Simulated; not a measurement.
**3-layer 1T-MnSSe (AA) in a perpendicular field**

Aim: how the 3-layer 1T-MnSSe (AA) screens a field along its normal, and what the field does to its bands. A positive field points along +c.

Method: plane-wave DFT, PBE+U-D3(BJ), built-in PAW, in the first sound run; inputs show where later runs differ.

### 1. Starting point

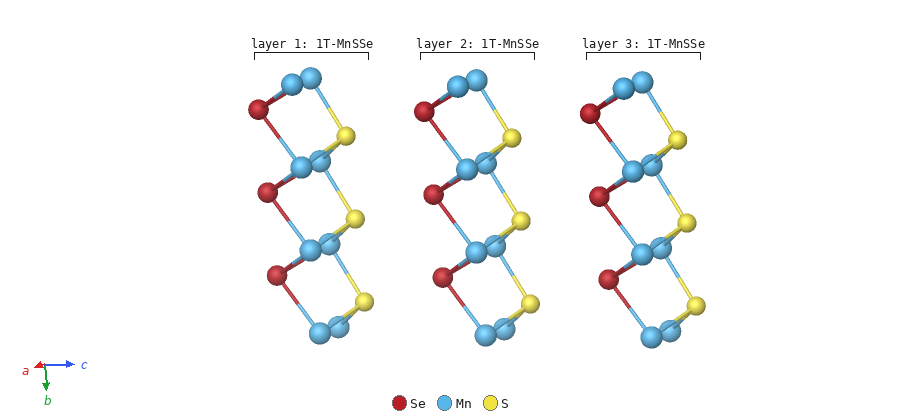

Start, viewed from the side, with the c axis across the page; selenium red, manganese blue, sulfur yellow. 1×3×1 cells are drawn. Some periodic images of atoms are drawn too.

The cell holds 9 atoms: 3 Se, 3 Mn and 3 S. Cell: a = 3.408 Å, b = 3.408 Å, c = 59.578 Å, α = 90.0°, β = 90.0°, γ = 120.0°. Regions: layer 1: 1T-MnSSe, 3 atoms (1 Se, 1 Mn and 1 S); layer 2: 1T-MnSSe, 3 atoms (1 Se, 1 Mn and 1 S); layer 3: 1T-MnSSe, 3 atoms (1 Se, 1 Mn and 1 S). Vacuum lies along c.

### 2. Relaxing the slab

The starting cell is a guess, so the in-plane lattice and the atoms are relaxed first, with the slab cut off from its images along the normal.

File input.yaml:

```yaml
crystal:
  lattice:
    - [3.4079265, 0.0, 0.0]
    - [-1.70396325, 2.9513509232, 0.0]
    - [0.0, 0.0, 59.5779306818]
  atoms:
    - { symbol: Se, position: [0.6666666667, 0.3333333333, 0.380174332] }
    - { symbol: Mn, position: [0.0, 0.0, 0.4052646813], spin: 4.0 }
    - { symbol: S, position: [0.3333333333, 0.6666666667, 0.425929142] }
    - { symbol: Se, position: [0.6666666667, 0.3333333333, 0.4771225951] }
    - { symbol: Mn, position: [0.0, 0.0, 0.5022129443], spin: 4.0 }
    - { symbol: S, position: [0.3333333333, 0.6666666667, 0.5228774049] }
    - { symbol: Se, position: [0.6666666667, 0.3333333333, 0.574070858] }
    - { symbol: Mn, position: [0.0, 0.0, 0.5991612073], spin: 4.0 }
    - { symbol: S, position: [0.3333333333, 0.6666666667, 0.619825668] }
  periodic: [true, true, false]
magnetization:
  spin_polarized: true
kpoints:
  mp_grid: { grid: [12, 12, 1] }
hamiltonian:
  xc: pbe
  dispersion: d3bj
  hubbard: { sites: [{ species: Mn, l: d, u_eff: 2.0 }] }
scf:
  occupations: { method: fermi_dirac, width: 0.05 }
  convergence: { dr2_threshold: 1.0e-09 }
relax:
  f_tol: 0.004
  max_steps: 90
  cell: {}
output:
  write_potential: true
  write_density: true
  volumetric_format: npy
```

Launch:

```console
$ dft run input.yaml --threads 4 --pin off --max-ram 12288MiB --backend cpu --events-out ev --progress --plain --runs-dir out
```

Numbers of over 12 decimals in the logs are rounded to 6 here.

What it wrote:

```text
Warning: relax.cell: scf.convergence.dr2_threshold = 1e-9 eV is looser than the 1.52693016629e-10 eV advised for a relaxation that steers and ends on the stress (1e-10 eV for each atom of the cell: 9, times the square of relax.cell.stress_2d_tol = 0.05 N/m over 24.3 Å (the atoms' height at the walk's start and 5 Å past either face), 2.059e-2 GPa, over a crystal's default 0.05). What an SCF threshold leaves in a stress goes as its square root, and in the free energy as the threshold itself, and one threshold admits the most on a small cell: [figures from the program's tests cut] Set scf.convergence.dr2_threshold to 1.52693016629e-10 eV or tighter. [rest of the remark cut]
Se: projections on atomic orbitals take those of the free atom [Ar] 3d10 4s2 4p4, of charge +0.00 (hamiltonian.pseudopotentials.projection_atoms); the dataset's partial waves leave at most 2.3e-6 of an orbital's norm unspanned inside its sphere
Mn: projections on atomic orbitals take those of the free atom [Ne] 3s2 3p6 3d5 4s2, of charge +0.00 (hamiltonian.pseudopotentials.projection_atoms); the dataset's partial waves leave at most 9.0e-7 of an orbital's norm unspanned inside its sphere
S: projections on atomic orbitals take those of the free atom [Ne] 3s2 3p4, of charge +0.00 (hamiltonian.pseudopotentials.projection_atoms); the dataset's partial waves leave at most 1.6e-7 of an orbital's norm unspanned inside its sphere
Engine: dft, aarch64-unknown-linux-gnu
Pseudopotentials: kind: paw
Pseudopotential: Se, paw, valence charge 16, recommended cutoff 420 eV (normal), Se.paw
Pseudopotential: Mn, paw, valence charge 15, recommended cutoff 420 eV (normal), Mn.paw
Pseudopotential: S, paw, valence charge 6, recommended cutoff 420 eV (normal), S.paw
Functional definition: PBE
  parameter kappa = 0.804
  parameter beta = 0.066725
  exchange = pbe_x(kappa = kappa, mu = beta*pi^2/3)
  correlation = pbe_c(beta = beta)
Crystal: 9 atoms, lattice volume = 599.234 Å³
Basis set: ecut = 420 eV, 11731 PW (Γ), exchange–correlation on 48×48×800 points (8 copies of the dense FFT grid, shifted against one another)
Bands: 74, of which v1, the nominal top of the filled ones, is band 56 counted from 1 (55 counted from 0)
Symmetry: 6 space group operations
Space group: P3m1 (ITA 156), of the structure as read, at distance tolerance 8.4e-5 Å
Magnetic group: BNS 156.49 (UNI 1279), of the structure as read, at distance tolerance 8.4e-5 Å
k-points: 19 of 144 (time reversal used)
Non-local potential: Se, projectors of the file, l = 0: 2, l = 1: 2, l = 2: 3, l = 3: 1
Non-local potential: Mn, projectors of the file, l = 0: 3, l = 1: 2, l = 2: 3, l = 3: 1
Non-local potential: S, projectors of the file, l = 0: 2, l = 1: 2, l = 2: 2
PAW form: soft (Blöchl's): semilocal exchange-correlation on the pseudo side does not see the compensation charge
PAW one-centre angular grid: Se, 590 points (default); XC on 64 Gauss nodes
PAW one-centre angular grid: Mn, 590 points (default); XC on 64 Gauss nodes
PAW one-centre angular grid: S, 110 points (default); XC on 64 Gauss nodes
Initial density: superposition of atomic densities (neutral atoms: chi_scale 0, normalization atom)
Starting moments: Σ|m| = 12 μB on 3 of 9 sites
Initial wavefunctions: pseudopotential atomic-orbital guess
Functional: x = pbe(κ = 0.804, μ = 0.219515), c = pbe(β = 0.066725)
SCF iter   1: F=—  HF=-30812.849061 eV  |F-HF|=—  |Δ(HF+E_count)|=         —  Δρ=1.21e-2 (↑1.13e-2 ↓1.21e-2)  dr2=5.21e0  dr2_m=3.91e-1  M=9.328 μB ∫|m|=12.506 μB  β_m=0.30  ethr=3.10e-3  ⟨swp⟩=14.4  Hψ=17984  notcnv=0  defer=39
preconditioner: auto → none  [metal: Δε(μ)=0.026 eV  Ē_g=9.498 eV  σ=0.050 eV  W_gap=0.13  n_scr=38 (ndim 8)  ℏωp=11.5 eV  f_vac=0.699  D(μ)=2.83/eV (n_scr^D=16)  sad-step TF]
SCF iter   2: F=—  HF=-30812.975387 eV  |F-HF|=—  |Δ(HF+E_count)|=   1.26e-1  Δρ=9.33e-3 (↑8.10e-3 ↓9.33e-3)  dr2=2.38e0  dr2_m=2.35e-1  M=9.200 μB ∫|m|=12.410 μB  β_m=0.30  ethr=3.10e-3  ⟨swp⟩=1.7  Hψ=3428  notcnv=0  defer=162
SCF iter   3: F=—  HF=-30813.180279 eV  |F-HF|=—  |Δ(HF+E_count)|=   2.05e-1  Δρ=7.92e-3 (↑7.92e-3 ↓5.15e-3)  dr2=1.77e1  dr2_m=1.56e-1  M=9.235 μB ∫|m|=12.455 μB  β_m=0.30  ethr=2.15e-3  ⟨swp⟩=3.5  Hψ=5249  notcnv=0  defer=188
SCF iter   4: F=—  HF=-30817.015469 eV  |F-HF|=—  |Δ(HF+E_count)|=    3.84e0  Δρ=2.98e-2 (↑2.98e-2 ↓2.74e-2)  dr2=8.49e2  dr2_m=5.21e-1  M=9.386 μB ∫|m|=11.826 μB  β_m=0.30  ethr=2.15e-3  ⟨swp⟩=4.1  Hψ=4990  notcnv=0  defer=263
SCF iter   5: F=—  HF=-30813.610484 eV  |F-HF|=—  |Δ(HF+E_count)|=    3.40e0  Δρ=9.74e-3 (↑9.74e-3 ↓6.26e-3)  dr2=2.03e1  dr2_m=1.06e-1  M=9.332 μB ∫|m|=12.072 μB  β_m=0.30  ethr=2.15e-3  ⟨swp⟩=3.6  Hψ=4399  notcnv=0  defer=239
SCF iter   6: F=—  HF=-30813.200388 eV  |F-HF|=—  |Δ(HF+E_count)|=   4.10e-1  Δρ=4.61e-3 (↑4.61e-3 ↓3.84e-3)  dr2=2.07e0  dr2_m=6.23e-2  M=9.108 μB ∫|m|=12.043 μB  β_m=0.30  ethr=2.15e-3  ⟨swp⟩=2.9  Hψ=4035  notcnv=0  defer=224
SCF iter   7: F=—  HF=-30813.260448 eV  |F-HF|=—  |Δ(HF+E_count)|=   6.01e-2  Δρ=3.30e-3 (↑3.30e-3 ↓2.51e-3)  dr2=1.87e0  dr2_m=3.38e-2  M=9.096 μB ∫|m|=11.989 μB  β_m=0.30  ethr=1.87e-3  ⟨swp⟩=2.4  Hψ=3786  notcnv=0  defer=218
SCF iter   8: F=—  HF=-30813.268558 eV  |F-HF|=—  |Δ(HF+E_count)|=   8.11e-3  Δρ=2.35e-3 (↑2.35e-3 ↓2.12e-3)  dr2=6.47e-1  dr2_m=2.14e-2  M=9.073 μB ∫|m|=11.938 μB  β_m=0.30  ethr=1.68e-3  ⟨swp⟩=2.6  Hψ=3443  notcnv=0  defer=218
SCF iter   9: F=—  HF=-30813.276490 eV  |F-HF|=—  |Δ(HF+E_count)|=   7.93e-3  Δρ=1.86e-3 (↑1.67e-3 ↓1.86e-3)  dr2=1.82e-1  dr2_m=1.43e-2  M=9.072 μB ∫|m|=11.892 μB  β_m=0.30  ethr=5.83e-4  ⟨swp⟩=2.7  Hψ=3991  notcnv=0  defer=226
SCF iter  10: F=—  HF=-30813.288744 eV  |F-HF|=—  |Δ(HF+E_count)|=   1.23e-2  Δρ=1.45e-3 (↑1.36e-3 ↓1.45e-3)  dr2=1.11e-1  dr2_m=1.00e-2  M=9.068 μB ∫|m|=11.852 μB  β_m=0.30  ethr=1.64e-4  ⟨swp⟩=2.1  Hψ=3562  notcnv=0  defer=223
SCF iter  11: F=—  HF=-30813.296332 eV  |F-HF|=—  |Δ(HF+E_count)|=   7.59e-3  Δρ=1.25e-3 (↑1.12e-3 ↓1.25e-3)  dr2=3.60e-2  dr2_m=7.38e-3  M=9.066 μB ∫|m|=11.813 μB  β_m=0.30  ethr=1.00e-4  ⟨swp⟩=1.3  Hψ=2740  notcnv=0  defer=223
SCF iter  12: F=—  HF=-30813.301673 eV  |F-HF|=—  |Δ(HF+E_count)|=   5.34e-3  Δρ=1.04e-3 (↑1.04e-3 ↓1.03e-3)  dr2=4.19e-3  dr2_m=5.80e-3  M=9.065 μB ∫|m|=11.779 μB  β_m=0.30  ethr=3.24e-5  ⟨swp⟩=1.4  Hψ=2701  notcnv=0  defer=222
SCF iter  13: F=—  HF=-30813.305562 eV  |F-HF|=—  |Δ(HF+E_count)|=   3.89e-3  Δρ=9.38e-4 (↑9.34e-4 ↓9.38e-4)  dr2=6.86e-3  dr2_m=4.73e-3  M=9.063 μB ∫|m|=11.750 μB  β_m=0.30  ethr=3.77e-6  ⟨swp⟩=2.5  Hψ=4190  notcnv=0  defer=222
[...]
SCF iter  30: F=—  HF=-30813.433641 eV  |F-HF|=—  |Δ(HF+E_count)|=   1.04e-7  Δρ=3.36e-6 (↑3.36e-6 ↓1.33e-6)  dr2=2.00e-6  dr2_m=1.11e-8  M=9.050 μB ∫|m|=12.368 μB  β_m=0.19  ethr=6.47e-11  ⟨swp⟩=2.7  Hψ=4723  notcnv=0  defer=215  recentre
SCF iter  31: F=—  HF=-30813.433641 eV  |F-HF|=—  |Δ(HF+E_count)|=   7.49e-8  Δρ=1.03e-6 (↑1.03e-6 ↓6.89e-7)  dr2=2.75e-8  dr2_m=2.66e-9  M=9.050 μB ∫|m|=12.368 μB  β_m=0.18  ethr=6.47e-11  ⟨swp⟩=2.5  Hψ=3580  notcnv=0  defer=215
SCF iter  32: F=—  HF=-30813.433641 eV  |F-HF|=—  |Δ(HF+E_count)|=  4.29e-10  Δρ=6.23e-7 (↑6.23e-7 ↓4.95e-7)  dr2=2.65e-9  dr2_m=1.45e-9  M=9.050 μB ∫|m|=12.368 μB  β_m=0.28  ethr=2.47e-11  ⟨swp⟩=2.0  Hψ=3720  notcnv=0  defer=215
SCF iter  33: F=—  HF=-30813.433641 eV  |F-HF|=—  |Δ(HF+E_count)|=   1.11e-9  Δρ=4.19e-7 (↑4.19e-7 ↓3.90e-7)  dr2=2.36e-9  dr2_m=6.29e-10  M=9.050 μB ∫|m|=12.368 μB  β_m=0.27  ethr=2.38e-12  ⟨swp⟩=3.1  Hψ=5322  notcnv=0  defer=215
SCF iter  34: F=—  HF=-30813.433641 eV  |F-HF|=—  |Δ(HF+E_count)|=  3.06e-10  Δρ=3.34e-7 (↑3.15e-7 ↓3.34e-7)  dr2=8.04e-9  dr2_m=3.23e-10  M=9.050 μB ∫|m|=12.368 μB  β_m=0.20  ethr=2.13e-12  ⟨swp⟩=3.4  Hψ=5288  notcnv=0  defer=215  recentre
iter 35 met the thresholds in force, and the SCF goes on: an eigenvalue changes by 0.20 meV, over its tolerance of 0.06 meV (output.eigenvalues, Limitations)
SCF iter  35: F=-30813.433641 eV  HF=-30813.433641 eV  |F-HF|=3.31e-10  |Δ(HF+E_count)|=  4.37e-11  Δρ=2.43e-7 (↑2.43e-7 ↓1.80e-7)  dr2=8.83e-10  dr2_m=2.29e-10  M=9.050 μB ∫|m|=12.368 μB  β_m=0.20  ethr=1.00e-12  ⟨swp⟩=2.2  Hψ=7205  notcnv=0
SCF iter  36: F=-30813.433641 eV  HF=-30813.433641 eV  |F-HF|=2.45e-8  |Δ(HF+E_count)|=  2.98e-10  Δρ=2.33e-7 (↑2.33e-7 ↓2.06e-7)  dr2=2.35e-8  dr2_m=1.64e-10  M=9.050 μB ∫|m|=12.368 μB  β_m=0.13  ethr=1.00e-12  ⟨swp⟩=2.1  Hψ=3074  notcnv=0  defer=215  recentre
SCF iter  37: F=-30813.433641 eV  HF=-30813.433641 eV  |F-HF|=5.00e-9  |Δ(HF+E_count)|=  1.16e-10  Δρ=2.40e-7 (↑2.40e-7 ↓1.71e-7)  dr2=3.04e-9  dr2_m=2.19e-10  M=9.050 μB ∫|m|=12.368 μB  β_m=0.13  ethr=1.00e-12  ⟨swp⟩=2.5  Hψ=3165  notcnv=0  defer=215
SCF iter  38: F=-30813.433641 eV  HF=-30813.433641 eV  |F-HF|=9.46e-11  |Δ(HF+E_count)|=  2.26e-10  Δρ=1.74e-7 (↑1.74e-7 ↓1.64e-7)  dr2=2.85e-10  dr2_m=1.53e-10  M=9.050 μB ∫|m|=12.368 μB  ethr=1.00e-12  ⟨swp⟩=1.6  Hψ=6257  notcnv=0
WARN: dispersion: an atom stands within reach of a switch of its C6 between two reference coordination numbers of its element: through that C6 alone, e_disp changes by 0.025 eV or more while the distances to its neighbours run over a stretch of 0.05 Å that contains this geometry (sites counted from 0 in the run's list of atoms or, in a supercell that it derives, in that cell's: here a list of 9) — site 1 (Mn): coordination number 5.978 (about 5.78 to 6.18 with every neighbour 0.05 Å farther or nearer), switch near 5.763 between the references 9.885 (weight 1.00) and 1.641 (weight 0.00), e_disp changing by some 0.06 eV; [rest of the remark cut]
SCF 1 converged in 38 iterations: F = -30813.433641 eV  dr2 = 2.85e-10
a single-point calculation of the run's input, under the relaxation's own `scf.mixing.negative_modes` where the relaxation goes by `scf.lower_state_search: light` itself or types `scf.max_iter`, was made at the relaxed geometry, from the atoms, in 38 SCF iterations in all. It converged +0.0 meV from the relaxation's final energy, with moments (-0.22, 3.29, -0.16, -0.24, 3.29, -0.16, -0.24, 3.26, -0.15 Bohr magnetons, atom by atom), which does not count as lower, and the relaxation's result stands. No further magnetic order was relaxed to its end, and one can end lower (see `relax.adjacent_minimum`).
SCF converged after 23 iterations
an eigenvalue changed by more than its tolerance at an iteration that met the thresholds in force, so the SCF went on 4 times, its first undamped step at iteration 17: the last check found none over its tolerance
Magnetization: 9.0497 μB (60.0248 up, 50.9752 down)
Absolute magnetization: 12.3244 μB (∫|ρ↑−ρ↓|, with the PAW one-centre terms)
Spin contamination: 1.0631 ħ² per cell (⟨S²⟩ above its minimum at these occupations)
Per-site moments (μB) at R_I (Å): [(-0.216027, 1.030556), (3.293134, 0.977781), (-0.159197, 0.977781), (-0.242247, 1.027866), (3.294618, 0.977117), (-0.156110, 0.977117), (-0.236390, 1.026696), (3.261336, 0.977778), (-0.153237, 0.977778)]
Free energy (F): -30813.433641 eV
Harris-Foulkes:  -30813.433641 eV  (|F-HF|=4.66e-10)
Internal energy: -30813.410457 eV  (E = F + TS)
E sigma→0 (E₀):  -30813.422049 eV
Entropy (-TS):   -0.023184 eV (-2.576 meV/atom)
Fermi energy:    -5.503876 eV
--- Per-component energies (eV) ---
  E_band       = -3695.496079
  E_kinetic    = 1576.969252
  E_local      = -1039798.590815  (includes V_loc(G=0)·N_el)
  E_nonlocal   = -968.505100
  E_hartree    = 518374.602758
  E_xc         = -941.875658
  E_vxc        = -989.074979  (∫ρ·V_xc dr)
  E_hubbard    = 3.249194  (on-site DFT+U / exact-exchange correction)
  E_vhub       = -9.835791  (the Hubbard potential's part of the band-sum identity)
  E_paw        = -11437.395268  (= ΣΔE_a)
  E_vpaw       = -255.663258  (= ΣTr[D̂ρ^β])
  E_aug_tail   = -0.001833  (compensation charges beyond the density's cutoff)
  E_ewald      = 502380.715033
  E_disp       = -2.578019  (pairwise vdW)
  E_smearing   = -0.023184  (= −TS)
  E_closure    = -0.000000  (closes the sum)
  Σ components = -30813.433641   (vs F -30813.433641, Δ=0.00e0)
--- Forces (eV/Å), atoms counted from 1 ---
  atom   1  Se     0.00000000     0.00000000    -0.00010276
  atom   2  Mn     0.00000000    -0.00000000     0.00000644
  atom   3  S     -0.00000000    -0.00000000     0.00005938
  atom   4  Se     0.00000000     0.00000000    -0.00046280
  atom   5  Mn     0.00000000    -0.00000000     0.00008784
  atom   6  S      0.00000000    -0.00000000     0.00071362
  atom   7  Se     0.00000000    -0.00000000    -0.00062513
  atom   8  Mn     0.00000000    -0.00000000    -0.00021033
  atom   9  S      0.00000000    -0.00000000     0.00053412
  max |Σ_I F_I| component: 3.73e-7 eV/Å
--- 2D stress c σ (N/m, compression-positive) ---
        0.003578      -0.000000       0.000000
       -0.000000       0.003578       0.000000
        0.000000       0.000000       0.000000
  P = ½ c Tr σ = 0.0036 N/m
--- Band table (eV; the first three rows and the last of 38) ---
  k-point 0 ↑: bands = [... 52 lower, -6.0555, -5.6095, -5.6095, -5.4770, -5.4770, -5.3400, -5.3400, -5.1131, ... 14 higher]
  k-point 1 ↑: bands = [... 52 lower, -6.3136, -5.9496, -5.7222, -5.7142, -5.5650, -5.5295, -5.4211, -5.0655, ... 14 higher]
  k-point 2 ↑: bands = [... 52 lower, -6.8399, -6.6581, -6.2414, -6.0144, -5.9132, -5.8386, -5.6809, -5.4842, ... 14 higher]
  k-point 18 ↓: bands = [... 52 lower, -3.9097, -3.8486, -3.7678, -3.6922, -3.6653, -3.6486, -3.5826, -3.4710, ... 14 higher]
  the weakly bound empty levels are not read free of the cell's end (hubbard_term)
--- Relaxed structure (7 steps of the walk, 6 accepted, 1 SCFs on fresh bases) ---
  F+E_penalty+E_count = -30813.43364076 eV   max|allowed force component| = 7.136e-4 eV/Å   (the final SCF, on the basis selected at the relaxed cell)
  cell:  # Å, volume = 626.8280 Å³
    - [3.485509, 0, 0]
    - [-1.742754, 3.018539, 0]
    - [0, 0, 59.5779306818]
  atoms:
    - { symbol: Se, position: [0.666667, 0.333333, 0.386718] }
    - { symbol: Mn, position: [8.156830209038897e-18, 0, 0.411569] }
    - { symbol: S, position: [0.333333, 0.666667, 0.432594] }
    - { symbol: Se, position: [0.666667, 0.333333, 0.477288] }
    - { symbol: Mn, position: [-3.356520651475238e-19, 0, 0.501954] }
    - { symbol: S, position: [0.333333, 0.666667, 0.522928] }
    - { symbol: Se, position: [0.666667, 0.333333, 0.567798] }
    - { symbol: Mn, position: [-8.77070186513036e-18, 0, 0.592383] }
    - { symbol: S, position: [0.333333, 0.666667, 0.613408] }
```

Run time: 19 min. Hardware: 4 threads of Arm Neoverse V1, shared host; peak memory 2.3 GiB; 76 min of CPU time.

Step by step:

```tsv
step	energy less that of the first step (eV)	largest force component (eV/Å)	volume (Å³)
1	0.0000	0.5378	599.23
2	-0.0844	0.2309	607.94
3	-0.1169	0.0499	624.24
4	-0.1160	0.0596	626.56
5	-0.1182	0.0079	626.29
6	-0.1184	0.0088	626.70
7	-0.1184	0.0008	626.83
8*	-0.1196	0.0007	626.83
8*	-0.1196	0.0007	626.83
```

Relaxation steps marked * repeat the geometry before them on a plane-wave basis chosen anew for their cell, so energy and pressure can jump there. Relaxation step 4 was tried and not accepted.

Forces are held to the 6 operations that the run works with; a distortion that breaks them can't arise in this run.

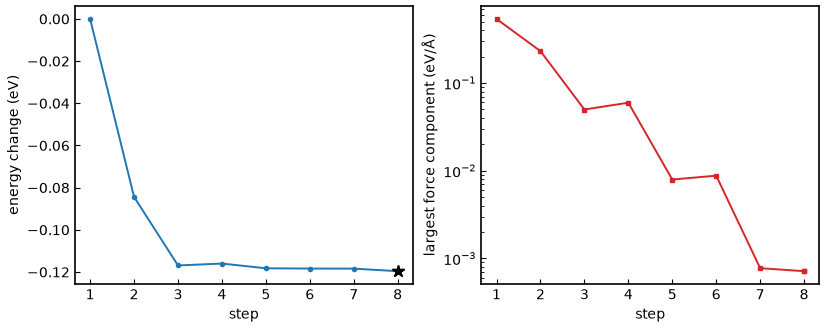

Energy and largest force along the relaxation. Stars mark steps on a basis chosen anew.

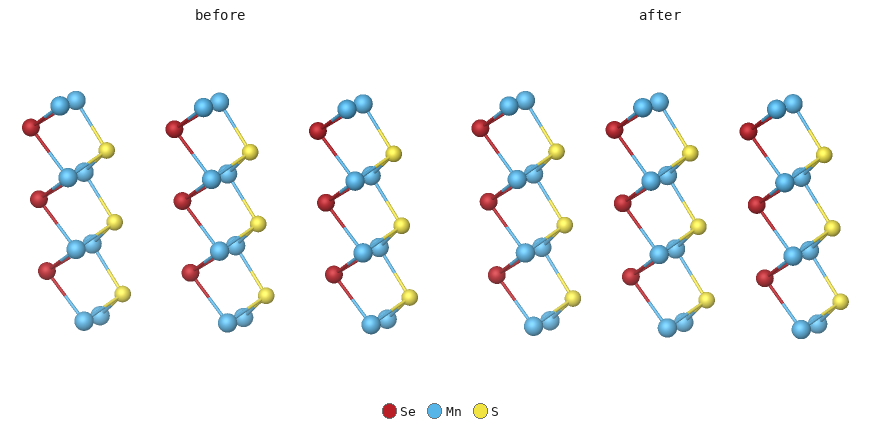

Before and after, at one scale.

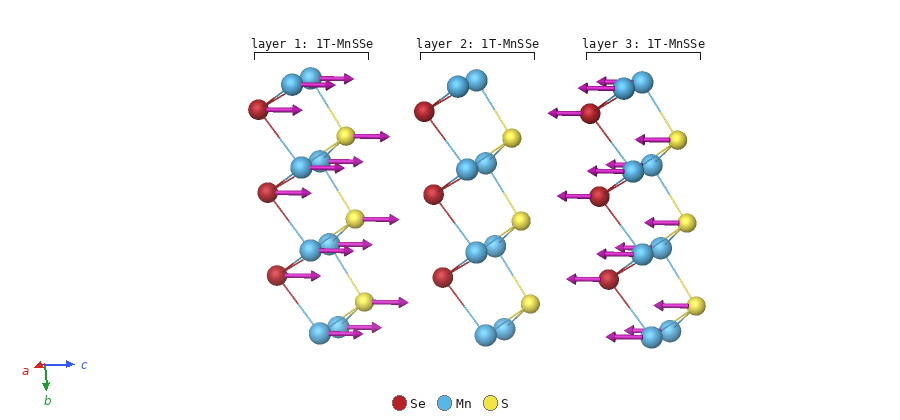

Displacements in the relaxation, exaggerated, measured against the changing cell; the longest in the cell stands for 0.40 Å. 1×3×1 cells are drawn. Some periodic images of atoms are drawn too.

```tsv
cell as run	before	after	change
a (Å)	3.408	3.486	+2.3 %
b (Å)	3.408	3.486	+2.3 %
```

The atoms that moved most (Å, along periodic axes as changes of fractional coordinates times the final cell, across vacuum about the mean position):

```tsv
atom	dx	dy	dz	length
Mn8	0.000	0.000	-0.404	0.404
S3	0.000	0.000	0.397	0.397
Se1	0.000	0.000	0.390	0.390
S9	0.000	0.000	-0.382	0.382
Mn2	0.000	0.000	0.376	0.376
Se7	0.000	0.000	-0.374	0.374
Mn5	0.000	0.000	-0.015	0.015
Se4	0.000	0.000	0.010	0.010
```

This step gave:

```yaml
energy_at_zero_smearing: -30813.4220 eV
total_moment: 9.050 μB
```

Site moment by atom:

```tsv
atom	site moment (μB)
Se1	-0.22
Mn2	3.29
S3	-0.16
Se4	-0.24
Mn5	3.29
S6	-0.16
Se7	-0.24
Mn8	3.26
S9	-0.15
```

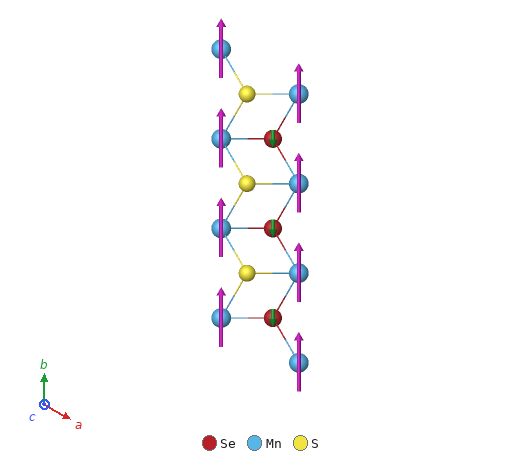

Site moment as arrows, the longest 3.29 μB. Up and down stand for the sign. Arrows give size and sign along the axis of quantisation, drawn up and down the page. Each arrow also spans its atom, so small moments look longer than they are. The two directions have two colours. 1×3×1 cells are drawn. Some periodic images of atoms are drawn too.

The lattice constant a goes from 3.408 to 3.486 Å.

(Part 1 of 5 ends here.)

[Logs are printed without paths, hosts, clocks, repeated set-up lines and the standing remarks that a program may print on its own settings, such as how far it seeks lower states.]

[Hosts, paths, dates, database ids (printed as entryN), source tags and the programs' standing remarks are cut or masked in the printed files.]

[Maps of the electrostatic potential energy from the program leave out the sawtooth potential of an applied field or a dipole correction, so their vacuum need not be flat; planar profiles and work functions include it.]
